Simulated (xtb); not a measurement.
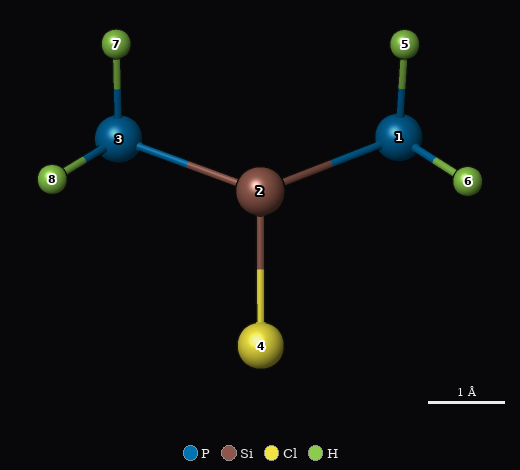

*The structure as given in the input (ball-and-stick view, seen on its broad side; atoms are numbered from 1 in the order of the input).*

Bond lengths as drawn: Cl–Si 2.05 Å, H–P 1.39 Å and P–Si 2.27 Å.

## Molecular dynamics, with input and output: SiP$_{2}$H$_{4}$Cl (charge −1) (part 1 of 2)

System: SiP$_{2}$H$_{4}$Cl, charge −1.
Method: GFN0-xTB (xtb 6.7.1).

The geometry is that of the parent species in another charge or spin state. The geometry comes from this level: GFN2-xTB.

The input (coord)
```
$coord
     -1.248598742324      3.452680807781     -0.601613209036  p
     -0.358178689662     -0.730908270483     -0.930028712235  si
      1.173841176834     -2.157972748016      2.813518740649  p
     -3.817322360789     -2.451409420648     -1.292327004848  cl
      1.153791182652      4.266491363351     -1.255874187904  h
     -2.132404753550      3.682263634662     -3.056291855880  h
      3.653426414000     -1.454484403602      2.346983155001  h
      1.575407978317     -4.606679860306      1.975651971513  h
$end
```

File xcontrol
```
$md
   temp=700
   time=1
   step=2
   dump=100
   hmass=4
   shake=1
   sccacc=5
$end
```

Run on 1 thread of Intel Xeon (Granite Rapids), 176 GiB of memory available, shared host.

Run as:
```bash
xtb --omd --gfn 0 --chrg -1 --input xcontrol -- coord > run.log
```

Output
```
* xtb version 6.7.1
   ID    Z sym.   atoms
    1   15 p      1, 3
    2   14 si     2
    3   17 cl     4
    4    1 h      5-8

           -------------------------------------------------
          |                Calculation Setup                |
           -------------------------------------------------

          program call               : xtb --omd --gfn 0 --chrg -1 --input xcontrol -- coord
          coordinate file            : coord
          omp threads                :                     1

           -------------------------------------------------
          |                 G F N 0 - x T B                 |
           -------------------------------------------------

      * Hamiltonian:
        H0-scaling (s, p, d)           2.000000    2.486800    2.270000
        zeta-weighting                 1.000000
      * Dispersion:
        s8                             2.850000
        a1                             0.800000
        a2                             4.600000
        s9                             0.000000
      * Repulsion:
        kExp                           1.500000
        rExp                           1.000000
      * Coulomb:
        alpha                          0.000000
        third order                    atomic
        anisotropic                    false
      * Polar bond correction:
        rad-shift                      0.053700
        strength                      -0.012900
        en-exp                         3.484700
        en-scale                       0.509700

          ...................................................
          :                      SETUP                      :
          :.................................................:
          :  # basis functions                  48          :
          :  # atomic orbitals                  44          :
          :  # shells                           20          :
          :  # electrons                        26          :
          :  electronic temp.          300.0000000     K    :
          :  accuracy                    1.0000000          :
          :  -> integral cutoff          0.2500000E+02      :
          :  -> integral neglect         0.1000000E-07      :
          ...................................................
  Checking positiv definite overlap ...  done.

         #    Occupation            Energy/Eh            Energy/eV
      -------------------------------------------------------------
         1        2.0000           -0.9688332             -26.3633
       ...           ...                  ...                  ...
         7        2.0000           -0.4557280             -12.4010
         8        2.0000           -0.4552282             -12.3874
         9        2.0000           -0.4468847             -12.1604
        10        2.0000           -0.4445030             -12.0955
        11        2.0000           -0.4224255             -11.4948
        12        2.0000           -0.3886279             -10.5751
        13        2.0000           -0.3201653              -8.7121 (HOMO)
        14                         -0.2464960              -6.7075 (LUMO)
        15                         -0.2458859              -6.6909
        16                         -0.2194359              -5.9712
        17                         -0.2117613              -5.7623
        18                         -0.1827364              -4.9725
       ...                                ...                  ...
        44                          0.9186980              24.9990
      -------------------------------------------------------------
                  HL-Gap            0.0736693 Eh            2.0046 eV
             Fermi-level            0.0000000 Eh            0.0000 eV

 EHT (total)                   0 d,  0 h,  0 min,  0.003 sec
 EHT setup                      ...        0 min,  0.000 sec (  2.092%)
 Coordination number            ...        0 min,  0.000 sec (  1.168%)
 EEQ model density              ...        0 min,  0.000 sec (  0.764%)
 D4 Dispersion                  ...        0 min,  0.000 sec (  3.565%)
 Integral evaluation            ...        0 min,  0.001 sec ( 30.370%)
 Cholesky factorization         ...        0 min,  0.000 sec (  1.696%)
 Zeroth order Hamiltonian       ...        0 min,  0.000 sec ( 11.970%)
 Gradient calculation           ...        0 min,  0.001 sec ( 46.761%)

         :::::::::::::::::::::::::::::::::::::::::::::::::::::
         ::                     SUMMARY                     ::
         :::::::::::::::::::::::::::::::::::::::::::::::::::::
         :: total energy             -14.498418329423 Eh    ::
         :: gradient norm              0.030063692914 Eh/a0 ::
         :: HOMO-LUMO gap              2.004644301963 eV    ::
         ::.................................................::
         :: H0 energy                -13.411344022454 Eh    ::
         :: repulsion energy           0.077327194939 Eh    ::
         :: electrostat energy        -1.161163917782 Eh    ::
         :: -> Gsolv                   0.000000000000 Eh    ::
         ::    -> Gsasa                0.000000000000 Eh    ::
         ::    -> Gshift               0.000000000000 Eh    ::
         :: dispersion energy         -0.003237584126 Eh    ::
         :: short-range corr.          0.000000000000 Eh    ::
         :: add. restraining           0.000000000000 Eh    ::
         :: total charge              -1.000000000000 e     ::
         :::::::::::::::::::::::::::::::::::::::::::::::::::::

      -----------------------------------------------------------
     |                   =====================                   |
     |                        A N C O P T                        |
     |                   =====================                   |
     |               Approximate Normal Coordinate               |
     |                Rational Function Optimizer                |
      -----------------------------------------------------------
      -----------------------------------------------------------
     |                   =====================                   |
     |                        A N C O P T                        |
     |                   =====================                   |
     |               Approximate Normal Coordinate               |
     |                Rational Function Optimizer                |
      -----------------------------------------------------------

          ...................................................
          :                      SETUP                      :
          :.................................................:
          :   optimization level             loose          :
          :   max. optcycles                   200          :
          :   ANC micro-cycles                  20          :
          :   degrees of freedom                18          :
          :.................................................:
          :   RF solver                   davidson          :
          :   write xtbopt.log                true          :
          :   linear?                        false          :
          :   energy convergence         0.5000000E-04 Eh   :
          :   grad. convergence          0.4000000E-02 Eh/α :
          :   maxmium RF displ.          1.0000000          :
          :   Hlow (freq-cutoff)         0.1000000E-01      :
          :   Hmax (freq-cutoff)         5.0000000          :
          :   S6 in model hess.         20.0000000          :
          ...................................................

generating ANC from exact Hessian ...
Using Lindh-Hessian (1995)
 Shifting diagonal of input Hessian by    1.0421762839706115E-002
 Lowest  eigenvalues of input Hessian
    0.000000    0.010000    0.010066    0.000000    0.000000    0.000000
    0.000000    0.000000    0.010589    0.011108    0.011280    0.012703
    0.012756    0.014274    0.016415    0.047277    0.047413    0.109609
 Highest eigenvalues
    0.149375    0.317546    0.675768    0.676092    0.694319    0.694822

........................................................................
.............................. CYCLE    1 ..............................
........................................................................
     Diagonalization            ...        0 min,  0.000 sec
 * total energy  :   -14.4984183 Eh     change        0.0000000E+00 Eh
   gradient norm :     0.0300610 Eh/α   predicted     0.0000000E+00 (   0.00%)
   displ. norm   :     0.3846628 α      lambda       -0.4248903E-02
   maximum displ.:     0.3186206 α      in ANC's #4, #7, #14, ...

........................................................................
.............................. CYCLE    2 ..............................
........................................................................
     Diagonalization            ...        0 min,  0.000 sec
 * total energy  :   -14.5005988 Eh     change       -0.2180494E-02 Eh
   gradient norm :     0.0119318 Eh/α   predicted    -0.2438792E-02 (  11.85%)
   displ. norm   :     0.1449113 α      lambda       -0.9470432E-03
   maximum displ.:     0.0950845 α      in ANC's #7, #8, #14, ...

........................................................................
.............................. CYCLE    3 ..............................
........................................................................
     Diagonalization            ...        0 min,  0.000 sec
 * total energy  :   -14.5009264 Eh     change       -0.3275756E-03 Eh
   gradient norm :     0.0053386 Eh/α   predicted    -0.4834671E-03 (  47.59%)
   displ. norm   :     0.0945397 α      lambda       -0.2894964E-03
   maximum displ.:     0.0865276 α      in ANC's #8, #11, #7, ...

........................................................................
.............................. CYCLE    4 ..............................
........................................................................
     Diagonalization            ...        0 min,  0.000 sec
 * total energy  :   -14.5010294 Eh     change       -0.1030003E-03 Eh
   gradient norm :     0.0025243 Eh/α   predicted    -0.1460401E-03 (  41.79%)
   displ. norm   :     0.0735778 α      lambda       -0.1239597E-03
   maximum displ.:     0.0439974 α      in ANC's #7, #4, #8, ...

........................................................................
.............................. CYCLE    5 ..............................
........................................................................
     Diagonalization            ...        0 min,  0.000 sec
 * total energy  :   -14.5010625 Eh     change       -0.3314941E-04 Eh
   gradient norm :     0.0018487 Eh/α   predicted    -0.6231681E-04 (  87.99%)
   displ. norm   :     0.0456118 α      lambda       -0.3366457E-04
   maximum displ.:     0.0294997 α      in ANC's #4, #7, #2, ...

   *** GEOMETRY OPTIMIZATION CONVERGED AFTER 5 ITERATIONS ***

------------------------------------------------------------------------
 total energy gain   :        -0.0026442 Eh       -1.6593 kcal/mol
 total RMSD          :         0.1269945 a0        0.0672 Å
 total power (kW/mol):        -1.3884794 (step) -536.4037 (real)
------------------------------------------------------------------------

 ANCopt (total)                0 d,  0 h,  0 min,  0.013 sec
 optimizer setup                ...        0 min,  0.000 sec (  0.311%)
 model hessian                  ...        0 min,  0.000 sec (  0.904%)
 ANC generation                 ...        0 min,  0.000 sec (  0.555%)
 coordinate transformation      ...        0 min,  0.000 sec (  0.151%)
 single point calculation       ...        0 min,  0.012 sec ( 94.689%)
 optimization log               ...        0 min,  0.000 sec (  1.085%)
 hessian update                 ...        0 min,  0.000 sec (  0.075%)
 rational function              ...        0 min,  0.000 sec (  1.399%)

================
 final structure:
================
$coord
       -1.20888791137163        3.33970222469491       -0.54722840807164      p
       -0.22989815968714       -0.78985082733354       -1.11606629985655      si
        1.13171135774236       -2.04725486238780        2.74361181975039      p
       -3.92835841873754       -2.46704689406186       -1.22505179175029      cl
        1.19385036655475        4.27269149067037       -1.18319087414475      h
       -2.14819629918396        3.63982305322815       -3.01728209284247      h
        3.67242686888938       -1.38077284420411        2.36067551233946      h
        1.51731440127176       -4.56731023786717        1.98455103183583      h
$eht charge=-1 unpaired=0
$end

 Bond Distances (Angstroems)
 ---------------------------
P1-Si2=2.2659        P1-H5=1.4049         P1-H6=1.4074         Si2-P1=2.2659        Si2-P3=2.2657        Si2-Cl4=2.1498
P3-Si2=2.2657        P3-H7=1.4047         P3-H8=1.4076         Cl4-Si2=2.1498       H5-P1=1.4049         H6-P1=1.4074
H7-P3=1.4047         H8-P3=1.4076
 P  H  Rav=1.4061 sigma=0.0014  Rmin=1.4047  Rmax=1.4076     4
 P  Si Rav=2.2658 sigma=0.0001  Rmin=2.2657  Rmax=2.2659     2
 Cl Si Rav=2.1498 sigma=0.0000  Rmin=2.1498  Rmax=2.1498     1

 selected bond angles (degree)
 --------------------
H5-P1-Si2= 95.75               H6-P1-Si2= 93.80               H6-P1-H5= 93.30                P3-Si2-P1=103.66
Cl4-Si2-P1=101.16              Cl4-Si2-P3=101.10              H7-P3-Si2= 95.77               H8-P3-Si2= 93.85
H8-P3-H7= 93.32

 selected dihedral angles (degree)
```

The xtb run behind this (8 atoms in its input) took 0.96 s of wall time on one thread of Intel Xeon 6975P-C (Granite Rapids). The machine was shared with other jobs, which can slow a run.
